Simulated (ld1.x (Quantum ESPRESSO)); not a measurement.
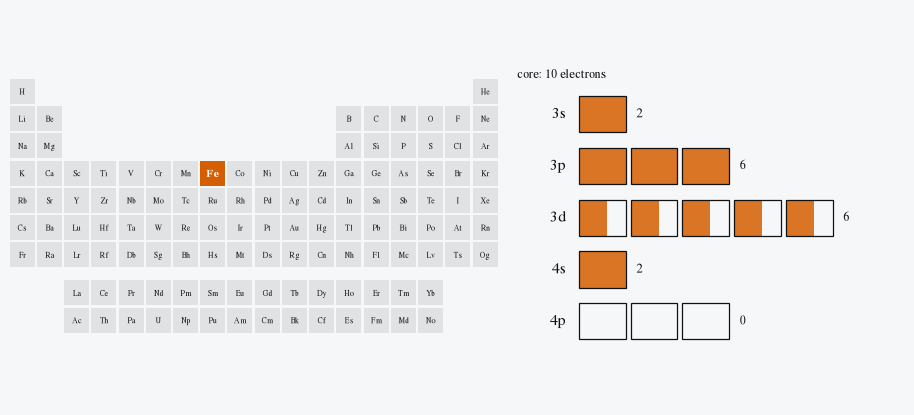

**Figure 1.** Left, the place of iron in the periodic table; right, the valence shells of the reference configuration: a box for each of the 2l + 1 orbitals, shaded by the share of the shell that is filled, with the electron count at the right.

**Pseudopotential generation for Fe (part 1 of 2)**

Iron (Fe, Z = 26), core [Ne], reference valence 3s2 3p6 3d6 4s2 4p0, valence charge 16. Computed at this level: PAW potential, LDA (PZ), scalar-relativistic, made with ld1.x (Quantum ESPRESSO) 7.5.

**Input**
```
 &input
   title='Fe', zed=26., rel=1, dft='PZ', iswitch=3,
   config='[Ar] 3d6 4s2 4p0 4f-2',
   nld=4, rlderiv=1.85, eminld=-9.0, emaxld=5.0, deld=0.04
 /
 &inputp
   pseudotype=3, lpaw=.true., tm=.true., lloc=-2, rcloc=0.75,
   nlcc=.true., rcore=0.80,
   which_augfun='BESSEL', rmatch_augfun=0.65,
   file_pseudopw='Fe.UPF', file_wfcaegen='ae.wfc', file_wfcncgen='nc.wfc', file_beta='beta', file_chi='chi', file_wfcusgen='us.wfc'
 /
8
3S  1  0   2.00   0.00  1.10  1.20  0.0
4S  2  0   2.00   0.00  1.10  1.20  0.0
3P  2  1   6.00   0.00  1.35  1.55  0.0
4P  3  1   0.00   0.00  1.35  1.55  0.0
3D  3  2   6.00   0.00  0.80  1.00  0.0
3D  3  2   0.00   4.40  0.80  1.00  0.0
4F  4  3  -2.00   0.35  1.50  1.70  0.0
4F  4  3  -2.00   1.85  1.50  1.70  0.0
 &test
   configts(1)='3s2 3p6 3d6 4s2 4p0'
 /
```

**Input of the test run**
```
 &input
   title='Fe', zed=26., rel=1, dft='PZ', iswitch=2,
   config='[Ar] 3d6 4s2 4p0 4f-2'
 /
 &test
   file_pseudo='Fe.UPF', nconf=10,
   configts(1)='3s2 3p6 3d6 4s2 4p0',
   configts(2)='3s2 3p6 3d6 4s1 4p0',
   configts(3)='3s2 3p6 3d6 4s0 4p0',
   configts(4)='3s2 3p6 3d5 4s0 4p0',
   configts(5)='3s2 3p6 3d6.5 4s1.5 4p0',
   configts(6)='3s2 3p6 3d5 4s2 4p1',
   configts(7)='3s2 3p6 3d6 4s1 4p1',
   configts(8)='3s2 3p5 3d6 4s2 4p0',
   configts(9)='3s2 3p6 3d6 4s2 4p0', lsdts(9)=1,
   configts(10)='3s2 3p6 3d6 4s1 4p0', lsdts(10)=1
 /
```

Launched with:
```bash
ld1.x < Fe.in > Fe.out
```

**The program's output**
```
     Program LD1 v.7.5
     --------------------------- All-electron run ----------------------------

     Fe
     scalar relativistic calculation

     atomic number is 26.00
     dft =PZ   lsd =0 sic =0 latt =0  beta=0.20 tr2=1.0E-14
     Exchange-correlation= PZ
                           (   1   1   0   0   0   0   0)
     mesh =1191 r(mesh) = 101.18024 a.u. xmin = -7.00 dx = 0.01250
     1 Ry =  13.60569312 eV, c = 137.03599908

     n l     nl                  e(Ry)          e(Ha)          e(eV)
     1 0     1S 1( 2.00)      -513.2623      -256.6312     -6983.2895
     2 0     2S 1( 2.00)       -60.1147       -30.0574      -817.9028
     2 1     2P 1( 6.00)       -51.3023       -25.6511      -698.0030
     3 0     3S 1( 2.00)        -6.8730        -3.4365       -93.5114
     3 1     3P 1( 6.00)        -4.4045        -2.2023       -59.9266
     3 2     3D 1( 6.00)        -0.5696        -0.2848        -7.7505
     4 0     4S 1( 2.00)        -0.4034        -0.2017        -5.4888
     4 1     4P 1( 0.00)        -0.1055        -0.0528        -1.4354

     final scf error:  3.0E-15 reached in  27 iterations

     Etot =   -2540.370445 Ry,   -1270.185223 Ha,  -34563.500698 eV

     Ekin =    2569.564854 Ry,    1284.782427 Ha,   34960.710863 eV
     Encl =   -6079.342635 Ry,   -3039.671318 Ha,  -82713.670284 eV
     Eh   =    1075.877443 Ry,     537.938722 Ha,   14638.058333 eV
     Exc  =    -106.470108 Ry,     -53.235054 Ha,   -1448.599610 eV

     normalization and overlap integrals

     s(1S/1S) =  1.000000  <r> =   0.0586  <r2> =    0.0046  r(max) =   0.0385
     s(2S/2S) =  1.000000  <r> =   0.2676  <r2> =    0.0845  r(max) =   0.2241
     s(2P/2P) =  1.000000  <r> =   0.2358  <r2> =    0.0684  r(max) =   0.1790
     s(3S/3S) =  1.000000  <r> =   0.8122  <r2> =    0.7625  r(max) =   0.6990
     s(3P/3P) =  1.000000  <r> =   0.8587  <r2> =    0.8715  r(max) =   0.7167
     s(3D/3D) =  1.000000  <r> =   1.1407  <r2> =    1.7632  r(max) =   0.7078
     s(4S/4S) =  1.000000  <r> =   2.9632  <r2> =   10.2249  r(max) =   2.3795
     s(4P/4P) =  1.000000  <r> =   4.3255  <r2> =   22.4724  r(max) =   3.2933

     ------------------------ End of All-electron run ------------------------

     --------------------- Generating PAW atomic setup --------------------

      Generating local potential from pseudized AE potential:
      Matching radius rcloc =   0.7500
      Enforcing V''(0)=0 (lloc=-2)

      Local pseudo, rcloc= 0.753 Estimated cut-off energy=    54.06 Ry

      Computing core charge for nlcc:

       r > 0.80 : true rho core
       r < 0.80 : rho core = a sin(br)/r    a=   0.30  b=   3.60

      Integrated core pseudo-charge :   0.07
      Wfc-us  3S rcutus= 1.212  Estimated cut-off energy=    35.91 Ry
      Wfc-us  4S rcutus= 1.212  Estimated cut-off energy=    70.70 Ry
      Wfc-us  3P rcutus= 1.556  Estimated cut-off energy=    35.30 Ry
      Wfc-us  4P rcutus= 1.556  Estimated cut-off energy=    66.85 Ry
      Wfc-us  3D rcutus= 0.992  Estimated cut-off energy=   115.01 Ry
      Wfc-us  3D rcutus= 0.992  Estimated cut-off energy=   153.97 Ry
      Wfc-us  4F rcutus= 1.719  Estimated cut-off energy=    47.11 Ry
      Wfc-us  4F rcutus= 1.719  Estimated cut-off energy=    48.28 Ry

     Required augmentation: BESSEL   radius:    0.650000
     Suggested rho cutoff for augmentation: 358.54 Ry

     Estimated PAW energy = -324.007915 Ryd

     The PAW screened D coefficients
    13.40688     4.44655     0.00000     0.00000     0.00000     0.00000
     0.00000     0.00000
     4.44655     1.39063     0.00000     0.00000     0.00000     0.00000
     0.00000     0.00000
     0.00000     0.00000    -1.63451     0.97241     0.00000     0.00000
     0.00000     0.00000
     0.00000     0.00000     0.97241     0.36544     0.00000     0.00000
     0.00000     0.00000
     0.00000     0.00000     0.00000     0.00000    -1.50063    -1.10018
     0.00000     0.00000
     0.00000     0.00000     0.00000     0.00000    -1.10018    -0.74148
     0.00000     0.00000
     0.00000     0.00000     0.00000     0.00000     0.00000     0.00000
    -0.00474    -0.00709
     0.00000     0.00000     0.00000     0.00000     0.00000     0.00000
    -0.00709    -0.00706

     The PAW descreened D coefficients (US)
     0.99524    -0.44644     0.00000     0.00000     0.00000     0.00000
     0.00000     0.00000
    -0.44644    -0.42348     0.00000     0.00000     0.00000     0.00000
     0.00000     0.00000
     0.00000     0.00000    14.00650    -1.92806     0.00000     0.00000
     0.00000     0.00000
     0.00000     0.00000    -1.92806    -2.52162     0.00000     0.00000
     0.00000     0.00000
     0.00000     0.00000     0.00000     0.00000     3.05293     3.05738
     0.00000     0.00000
     0.00000     0.00000     0.00000     0.00000     3.05738     3.07920
     0.00000     0.00000
     0.00000     0.00000     0.00000     0.00000     0.00000     0.00000
    -0.11051    -0.07839
     0.00000     0.00000     0.00000     0.00000     0.00000     0.00000
    -0.07839    -0.03372

     ------------------- End of pseudopotential generation -------------------

     --------------------------- All-electron run ----------------------------

     Fe
     scalar relativistic calculation

     atomic number is 26.00
     dft = SLA  PZ   NOGX NOGC   lsd =0 sic =0 latt =0  beta=0.20 tr2=1.0E-14
     Exchange-correlation=  SLA  PZ   NOGX NOGC
                           (   1   1   0   0   0   0   0)
     mesh =1191 r(mesh) = 101.18024 a.u. xmin = -7.00 dx = 0.01250
     1 Ry =  13.60569312 eV, c = 137.03599908

     n l     nl                  e(Ry)          e(Ha)          e(eV)
     1 0     1S 1( 2.00)      -513.2623      -256.6312     -6983.2895
     2 0     2S 1( 2.00)       -60.1147       -30.0574      -817.9028
     2 1     2P 1( 6.00)       -51.3023       -25.6511      -698.0030
     3 0     3S 1( 2.00)        -6.8730        -3.4365       -93.5114
     3 1     3P 1( 6.00)        -4.4045        -2.2023       -59.9266
     3 2     3D 1( 6.00)        -0.5696        -0.2848        -7.7505
     4 0     4S 1( 2.00)        -0.4034        -0.2017        -5.4888
     4 1     4P 1( 0.00)        -0.1055        -0.0528        -1.4354

     final scf error:  3.0E-15 reached in  27 iterations

     Etot =   -2540.370445 Ry,   -1270.185223 Ha,  -34563.500698 eV

     Ekin =    2569.564854 Ry,    1284.782427 Ha,   34960.710863 eV
     Encl =   -6079.342635 Ry,   -3039.671318 Ha,  -82713.670284 eV
     Eh   =    1075.877443 Ry,     537.938722 Ha,   14638.058333 eV
     Exc  =    -106.470108 Ry,     -53.235054 Ha,   -1448.599610 eV

     normalization and overlap integrals

     s(1S/1S) =  1.000000  <r> =   0.0586  <r2> =    0.0046  r(max) =   0.0385
     s(2S/2S) =  1.000000  <r> =   0.2676  <r2> =    0.0845  r(max) =   0.2241
     s(2P/2P) =  1.000000  <r> =   0.2358  <r2> =    0.0684  r(max) =   0.1790
     s(3S/3S) =  1.000000  <r> =   0.8122  <r2> =    0.7625  r(max) =   0.6990
     s(3P/3P) =  1.000000  <r> =   0.8587  <r2> =    0.8715  r(max) =   0.7167
     s(3D/3D) =  1.000000  <r> =   1.1407  <r2> =    1.7632  r(max) =   0.7078
     s(4S/4S) =  1.000000  <r> =   2.9632  <r2> =   10.2249  r(max) =   2.3795
     s(4P/4P) =  1.000000  <r> =   4.3255  <r2> =   22.4724  r(max) =   3.2933

     ------------------------ End of All-electron run ------------------------

     Computing logarithmic derivative in   1.84167
     Computing logarithmic derivative in   1.84167
     Computing the partial wave expansion
     R is outside the sphere for l=    0 j= 0.00
     R is outside the sphere for l=    0 j= 0.00
     R is outside the sphere for l=    1 j= 0.00
     R is outside the sphere for l=    1 j= 0.00
     R is outside the sphere for l=    2 j= 0.00
     R is outside the sphere for l=    2 j= 0.00
     R is outside the sphere for l=    3 j= 0.00
     R is outside the sphere for l=    3 j= 0.00

     ---------------------- Testing the pseudopotential ----------------------

     Fe
     scalar relativistic calculation

     atomic number is 26.00   valence charge is 16.00
     dft = SLA  PZ   NOGX NOGC   lsd =0 sic =0 latt =0  beta=0.20 tr2=1.0E-14
     mesh =1191 r(mesh) = 101.18024 xmin = -7.00 dx = 0.01250

     n l     nl             e AE (Ry)        e PS (Ry)    De AE-PS (Ry)
     1 0     3S   1( 2.00)       -6.87296       -6.87292       -0.00004
     2 1     3P   1( 6.00)       -4.40452       -4.40449       -0.00003
     3 2     3D   1( 6.00)       -0.56965       -0.56962       -0.00003
     2 0     4S   1( 2.00)       -0.40342       -0.40341       -0.00001
     3 1     4P   1( 0.00)       -0.10550       -0.10550       -0.00000

     eps = 1.2E-15  iter =  8

     Etot =   -2540.370445 Ry,   -1270.185223 Ha,  -34563.500698 eV
     Etotps =  -324.007877 Ry,    -162.003939 Ha,   -4408.351748 eV

     Ekin =     281.273617 Ry,     140.636809 Ha,    3826.922522 eV
     Encl =    -709.668730 Ry,    -354.834365 Ha,   -9655.534960 eV
     Ehrt =     210.857448 Ry,     105.428724 Ha,    2868.861725 eV
     Ecxc =    -106.470212 Ry,     -53.235106 Ha,   -1448.601034 eV
     (Ecc =      -0.042790 Ry,      -0.021395 Ha,      -0.582188 eV)

     ---------------------- End of pseudopotential test ----------------------
```

**Output of the test run (extracts)**
```
     ---------------------- Testing the pseudopotential ----------------------

     Fe
     scalar relativistic calculation

     atomic number is 26.00   valence charge is 16.00
     dft =SLA  PZ   NOGX NOGC   lsd =0 sic =0 latt =0  beta=0.20 tr2=1.0E-14
     mesh =1191 r(mesh) = 101.18024 xmin = -7.00 dx = 0.01250

     n l     nl             e AE (Ry)        e PS (Ry)    De AE-PS (Ry)
     1 0     3S   1( 2.00)       -6.87296       -6.87292       -0.00004
     2 1     3P   1( 6.00)       -4.40452       -4.40449       -0.00003
     3 2     3D   1( 6.00)       -0.56965       -0.56962       -0.00003
     2 0     4S   1( 2.00)       -0.40342       -0.40341       -0.00001
     3 1     4P   1( 0.00)       -0.10550       -0.10550       -0.00000

     eps = 1.2E-15  iter =  8

     Etot =   -2540.370445 Ry,   -1270.185223 Ha,  -34563.500698 eV
     Etotps =  -324.007877 Ry,    -162.003939 Ha,   -4408.351748 eV

     Ekin =     281.273617 Ry,     140.636809 Ha,    3826.922522 eV
     Encl =    -709.668730 Ry,    -354.834365 Ha,   -9655.534960 eV
     Ehrt =     210.857448 Ry,     105.428724 Ha,    2868.861725 eV
     Ecxc =    -106.470212 Ry,     -53.235106 Ha,   -1448.601034 eV
     (Ecc =      -0.042790 Ry,      -0.021395 Ha,      -0.582188 eV)

     ---------------------- End of pseudopotential test ----------------------

     ---------------------- Testing the pseudopotential ----------------------

     Fe
     scalar relativistic calculation

     atomic number is 26.00   valence charge is 16.00
     dft =SLA  PZ   NOGX NOGC   lsd =0 sic =0 latt =0  beta=0.20 tr2=1.0E-14
     mesh =1191 r(mesh) = 101.18024 xmin = -7.00 dx = 0.01250

     n l     nl             e AE (Ry)        e PS (Ry)    De AE-PS (Ry)
     1 0     3S   1( 2.00)       -7.50543       -7.50609        0.00066
     2 1     3P   1( 6.00)       -5.03768       -5.03832        0.00064
     3 2     3D   1( 6.00)       -1.19594       -1.19639        0.00045
     2 0     4S   1( 1.00)       -0.92859       -0.92850       -0.00008
     3 1     4P   1( 0.00)       -0.55469       -0.55471        0.00002

     eps = 6.9E-15  iter = 13

     Etot =   -2539.710356 Ry,   -1269.855178 Ha,  -34554.519721 eV
     Etotps =  -323.347774 Ry,    -161.673887 Ha,   -4399.370581 eV
     dEtot_ae =       0.660090 Ry
     dEtot_ps =       0.660104 Ry,   Delta E=      -0.000014 Ry

     Ekin =     280.399809 Ry,     140.199904 Ha,    3815.033746 eV
     Encl =    -698.809009 Ry,    -349.404505 Ha,   -9507.780931 eV
     Ehrt =     201.128089 Ry,     100.564045 Ha,    2736.487058 eV
     Ecxc =    -106.066662 Ry,     -53.033331 Ha,   -1443.110455 eV
     (Ecc =      -0.042790 Ry,      -0.021395 Ha,      -0.582188 eV)

     ---------------------- End of pseudopotential test ----------------------

     ---------------------- Testing the pseudopotential ----------------------

     Fe
     scalar relativistic calculation

     atomic number is 26.00   valence charge is 16.00
     dft =SLA  PZ   NOGX NOGC   lsd =0 sic =0 latt =0  beta=0.20 tr2=1.0E-14
     mesh =1191 r(mesh) = 101.18024 xmin = -7.00 dx = 0.01250

     n l     nl             e AE (Ry)        e PS (Ry)    De AE-PS (Ry)
     1 0     3S   1( 2.00)       -8.23548       -8.23711        0.00163
     2 1     3P   1( 6.00)       -5.76799       -5.76954        0.00155
     3 2     3D   1( 6.00)       -1.91334       -1.91448        0.00113
     2 0     4S   1( 0.00)       -1.49677       -1.49657       -0.00019
     3 1     4P   1( 0.00)       -1.05270       -1.05306        0.00036

     eps = 1.6E-15  iter = 13

     Etot =   -2538.498203 Ry,   -1269.249101 Ha,  -34538.027538 eV
     Etotps =  -322.135642 Ry,    -161.067821 Ha,   -4382.878684 eV
     dEtot_ae =       1.872243 Ry
     dEtot_ps =       1.872236 Ry,   Delta E=       0.000007 Ry

     Ekin =     278.912632 Ry,     139.456316 Ha,    3794.799686 eV
     Encl =    -685.969862 Ry,    -342.984931 Ha,   -9333.095438 eV
     Ehrt =     190.564515 Ry,      95.282258 Ha,    2592.762316 eV
     Ecxc =    -105.642927 Ry,     -52.821464 Ha,   -1437.345248 eV
     (Ecc =      -0.042790 Ry,      -0.021395 Ha,      -0.582188 eV)

     ---------------------- End of pseudopotential test ----------------------

     ---------------------- Testing the pseudopotential ----------------------

     Fe
     scalar relativistic calculation

     atomic number is 26.00   valence charge is 16.00
     dft =SLA  PZ   NOGX NOGC   lsd =0 sic =0 latt =0  beta=0.20 tr2=1.0E-14
     mesh =1191 r(mesh) = 101.18024 xmin = -7.00 dx = 0.01250

     n l     nl             e AE (Ry)        e PS (Ry)    De AE-PS (Ry)
     1 0     3S   1( 2.00)       -9.60696       -9.59852       -0.00844  !
     2 1     3P   1( 6.00)       -7.12183       -7.11555       -0.00628  !
     3 2     3D   1( 5.00)       -3.19807       -3.19144       -0.00663  !
     2 0     4S   1( 0.00)       -2.30301       -2.30327        0.00026
     3 1     4P   1( 0.00)       -1.76774       -1.77397        0.00623  !

     eps = 4.7E-15  iter = 14

     Etot =   -2535.960388 Ry,   -1267.980194 Ha,  -34503.498805 eV
     Etotps =  -319.599734 Ry,    -159.799867 Ha,   -4348.375899 eV
     dEtot_ae =       4.410058 Ry
     dEtot_ps =       4.408144 Ry,   Delta E=       0.001914 Ry

     Ekin =     278.442546 Ry,     139.221273 Ha,    3788.403832 eV
     Encl =    -665.930234 Ry,    -332.965117 Ha,   -9060.442410 eV
     Ehrt =     172.383983 Ry,      86.191992 Ha,    2345.403578 eV
     Ecxc =    -104.496029 Ry,     -52.248014 Ha,   -1421.740899 eV
     (Ecc =      -0.042790 Ry,      -0.021395 Ha,      -0.582188 eV)

     ---------------------- End of pseudopotential test ----------------------

     ---------------------- Testing the pseudopotential ----------------------

     Fe
     scalar relativistic calculation

     atomic number is 26.00   valence charge is 16.00
     dft =SLA  PZ   NOGX NOGC   lsd =0 sic =0 latt =0  beta=0.20 tr2=1.0E-14
     mesh =1191 r(mesh) = 101.18024 xmin = -7.00 dx = 0.01250

     n l     nl             e AE (Ry)        e PS (Ry)    De AE-PS (Ry)
     1 0     3S   1( 2.00)       -6.69262       -6.69430        0.00168
     2 1     3P   1( 6.00)       -4.22953       -4.23075        0.00122
     3 2     3D   1( 6.50)       -0.42116       -0.42200        0.00084
     2 0     4S   1( 1.50)       -0.36387       -0.36359       -0.00028
     3 1     4P   1( 0.00)       -0.08699       -0.08697       -0.00002

     eps = 7.3E-16  iter = 13

     Etot =   -2540.425478 Ry,   -1270.212739 Ha,  -34564.249460 eV
     Etotps =  -324.063198 Ry,    -162.031599 Ha,   -4409.104423 eV
     dEtot_ae =      -0.055033 Ry
     dEtot_ps =      -0.055321 Ry,   Delta E=       0.000288 Ry

     Ekin =     280.606544 Ry,     140.303272 Ha,    3817.846526 eV
     Encl =    -711.326883 Ry,    -355.663442 Ha,   -9678.095284 eV
     Ehrt =     213.320522 Ry,     106.660261 Ha,    2902.373559 eV
     Ecxc =    -106.663381 Ry,     -53.331690 Ha,   -1451.229223 eV
     (Ecc =      -0.042790 Ry,      -0.021395 Ha,      -0.582188 eV)

     ---------------------- End of pseudopotential test ----------------------

     ---------------------- Testing the pseudopotential ----------------------

     Fe
     scalar relativistic calculation

     atomic number is 26.00   valence charge is 16.00
     dft =SLA  PZ   NOGX NOGC   lsd =0 sic =0 latt =0  beta=0.20 tr2=1.0E-14
     mesh =1191 r(mesh) = 101.18024 xmin = -7.00 dx = 0.01250

     n l     nl             e AE (Ry)        e PS (Ry)    De AE-PS (Ry)
     1 0     3S   1( 2.00)       -7.42974       -7.42037       -0.00936  !
     2 1     3P   1( 6.00)       -4.94732       -4.93633       -0.01099  !
     3 2     3D   1( 5.00)       -1.05394       -1.04512       -0.00883  !
     2 0     4S   1( 2.00)       -0.56301       -0.56246       -0.00055
     3 1     4P   1( 1.00)       -0.20197       -0.20233        0.00036

     eps = 1.6E-15  iter = 16

     Etot =   -2539.719125 Ry,   -1269.859562 Ha,  -34554.639027 eV
     Etotps =  -323.359928 Ry,    -161.679964 Ha,   -4399.535943 eV
     dEtot_ae =       0.651321 Ry
     dEtot_ps =       0.647950 Ry,   Delta E=       0.003371 Ry

     Ekin =     282.386666 Ry,     141.193333 Ha,    3842.066326 eV
     Encl =    -703.249192 Ry,    -351.624596 Ha,   -9568.192691 eV
     Ehrt =     203.391484 Ry,     101.695742 Ha,    2767.282111 eV
     Ecxc =    -105.888886 Ry,     -52.944443 Ha,   -1440.691689 eV
     (Ecc =      -0.042790 Ry,      -0.021395 Ha,      -0.582188 eV)

     ---------------------- End of pseudopotential test ----------------------
```

(Continued in part 2.) Outcome of the run: generated, but the overlap operator is not positive, so unusable.

The calculation behind this took 4.3 s (wall time) on one thread (processor not recorded).
